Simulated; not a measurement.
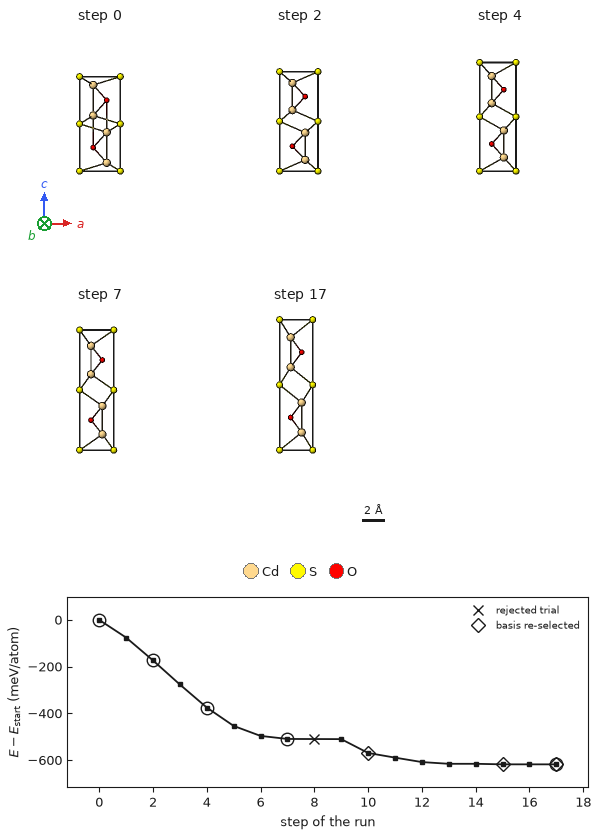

Frames of a relaxation of crystalline Cd₂SO (a generated structure, set up in P6_3/mmc) (coarse preliminary run), marked on the history of the run. The picture is a ball-and-stick view of the cell of the calculation, seen along the b axis.

All numbers below come from DFT PBE, scalar-relativistic, plane waves, PAW. (plane-wave cutoff 420 eV; k-point mesh 6 × 6 × 2; occupations gaussian; smearing width 0.1 eV; no spin polarisation; cell and atoms relaxed; force threshold 0.04 eV/Å; at most 70 steps)

> Describe the path.

The largest moves relative to the cell, 0.58 Å, are those of Cd atoms. O and S stay in place. The drawn cell changes as follows: a = b 4.428 → 3.600 Å (−18.7 %), c 8.908 → 12.301 Å (+38.1 %); the volume changes by −8.7 %. Near-neighbour distances that change, for instance: Cd–O 3.016 → 4.744 Å, Cd–O 2.934 → 2.510 Å, Cd–Cd 2.877 → 2.814 Å, Cd–S 2.676 → 2.665 Å. Among the angles between lasting bonds that change: Cd–S–Cd 111.7° → 85.0°, Cd–S–Cd 68.3° → 95.0°, S–Cd–S 111.7° → 85.0°. The space group stays P6_3/mmc (No. 194). The energy falls by 618 meV per atom in 13 accepted moves (17 points after the start). Largest force component: 0.9 eV/Å at the start, 0.00026 eV/Å at the end. The pressure goes from −3.33 to 0.01 GPa. The line search rejected the trial step at point 8 of the run, counted from 0. At 3 points the geometry stayed and the basis and grid were re-selected for the new cell (energy shift of 59.2 meV per atom at most each time). The run took 81 s on 1 thread of Intel(R) Xeon(R) Gold 6455B (Sapphire Rapids), with other jobs on the host, peak memory 0.49 GiB. Energy changes below include the shifts from bases selected anew. From step 0 to 2: Cd atoms move most (0.23 Å), volume −6.5 %, energy −173 meV per atom. From step 2 to 4: Cd atoms move most (0.12 Å), volume −1.9 %, energy −201 meV per atom. From step 4 to 7: Cd atoms move most (0.07 Å), volume −2.5 %, energy −134 meV per atom. From step 7 to 17: Cd atoms move most (0.05 Å), volume +2.0 %, energy −109 meV per atom.

```json
{"step": "0", "E − E(0), meV/atom": "0.00", "largest force component, eV/Å": "0.9005", "pressure, GPa": "-3.33", "volume, Å³/atom": "18.911", "note": ""}
{"step": "1", "E − E(0), meV/atom": "-75.58", "largest force component, eV/Å": "0.8730", "pressure, GPa": "1.45", "volume, Å³/atom": "17.605", "note": ""}
{"step": "2", "E − E(0), meV/atom": "-173.37", "largest force component, eV/Å": "0.0822", "pressure, GPa": "0.79", "volume, Å³/atom": "17.684", "note": ""}
{"step": "3", "E − E(0), meV/atom": "-276.39", "largest force component, eV/Å": "0.0019", "pressure, GPa": "1.13", "volume, Å³/atom": "17.548", "note": ""}
{"step": "4", "E − E(0), meV/atom": "-374.83", "largest force component, eV/Å": "0.2512", "pressure, GPa": "1.51", "volume, Å³/atom": "17.346", "note": ""}
{"step": "5", "E − E(0), meV/atom": "-453.50", "largest force component, eV/Å": "0.2777", "pressure, GPa": "0.90", "volume, Å³/atom": "17.217", "note": ""}
{"step": "6", "E − E(0), meV/atom": "-496.26", "largest force component, eV/Å": "0.1181", "pressure, GPa": "-1.73", "volume, Å³/atom": "17.323", "note": ""}
{"step": "7", "E − E(0), meV/atom": "-509.27", "largest force component, eV/Å": "0.0374", "pressure, GPa": "-0.80", "volume, Å³/atom": "16.914", "note": ""}
{"step": "8", "E − E(0), meV/atom": "-509.37", "largest force component, eV/Å": "0.1918", "pressure, GPa": "1.03", "volume, Å³/atom": "16.615", "note": "rejected"}
{"step": "9", "E − E(0), meV/atom": "-510.01", "largest force component, eV/Å": "0.0079", "pressure, GPa": "-0.17", "volume, Å³/atom": "16.789", "note": ""}
{"step": "10", "E − E(0), meV/atom": "-569.25", "largest force component, eV/Å": "0.0774", "pressure, GPa": "3.72", "volume, Å³/atom": "16.789", "note": "same geometry, new basis"}
{"step": "11", "E − E(0), meV/atom": "-589.11", "largest force component, eV/Å": "0.0289", "pressure, GPa": "2.82", "volume, Å³/atom": "16.890", "note": ""}
{"step": "12", "E − E(0), meV/atom": "-608.16", "largest force component, eV/Å": "0.0176", "pressure, GPa": "1.24", "volume, Å³/atom": "17.093", "note": ""}
{"step": "13", "E − E(0), meV/atom": "-615.57", "largest force component, eV/Å": "0.0519", "pressure, GPa": "0.23", "volume, Å³/atom": "17.190", "note": ""}
{"step": "14", "E − E(0), meV/atom": "-615.57", "largest force component, eV/Å": "0.0153", "pressure, GPa": "-0.03", "volume, Å³/atom": "17.241", "note": ""}
{"step": "15", "E − E(0), meV/atom": "-617.83", "largest force component, eV/Å": "0.0166", "pressure, GPa": "0.13", "volume, Å³/atom": "17.241", "note": "same geometry, new basis"}
{"step": "16", "E − E(0), meV/atom": "-617.89", "largest force component, eV/Å": "0.0002", "pressure, GPa": "0.01", "volume, Å³/atom": "17.257", "note": ""}
{"step": "17", "E − E(0), meV/atom": "-617.90", "largest force component, eV/Å": "0.0003", "pressure, GPa": "0.01", "volume, Å³/atom": "17.257", "note": "same geometry, new basis"}
```
